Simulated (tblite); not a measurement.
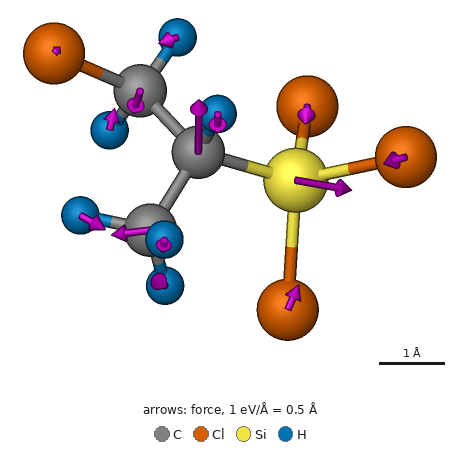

Starting geometry of C3H6Cl4Si with the computed forces as purple arrows. A ball-and-stick model, seen at a tilt.

All numbers below come from GFN2-xTB geometry optimisation, gas phase in tblite 0.8.0. 

Q: Is this structure relaxed? If not, where do the atoms go?

A: It isn't relaxed: the largest force vector, on a C atom, is 2.57 eV/Å. The final displacements have little in common with the starting forces (cosine between the two patterns 0.18). After 120 geometry steps the energy has fallen by 0.539 eV. A Cl atom moves most after the best rigid fit: 1.11 Å. By element the largest moves are Cl 1.11 Å, H 0.98 Å, C 0.41 Å, Si 0.08 Å. Some distances before and after: Cl–Si 2.091 → 2.017 Å, C–Si 1.861 → 1.923 Å, C–H 1.141 → 1.096 Å, C–H 1.120 → 1.087 Å. Bond angles that change, for instance: C–C–H 105.0° → 111.3°, H–C–H 114.8° → 108.5°, Cl–C–H 111.9° → 106.0°. Among other motions, groups turn about C–Si by about 50°, C–C by about 40°.

Time and hardware: the GFN2-xTB geometry optimisation behind this (14 atoms in its input) took 2.3 s of wall time on one thread of Arm Neoverse N1, with a peak memory of 0.18 GiB. The host was shared with other jobs.
